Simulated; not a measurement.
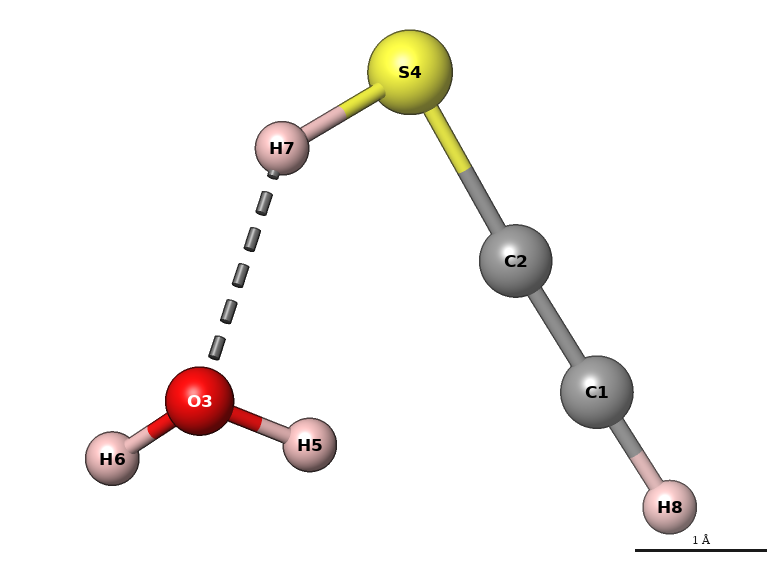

Broken lines mark hydrogen bonds. The geometry was computed by an optimisation with PBE0-D4/def2-TZVP. No frequency run is at hand to confirm it as a minimum.

Give donor, acceptor, H···A distance and D–H···A angle of each hydrogen bond.

```
   D–H···A  D–H (Å)  H···A (Å)  angle (°)            kind
S4–H7···O3     1.35       2.15        141  intermolecular
```

A run of the PBE0-D4/def2-TZVP calculation behind this (8 atoms in its input) took 43 s of wall time on 2 threads of Arm Neoverse V1. The host was shared, and the program was a development build.
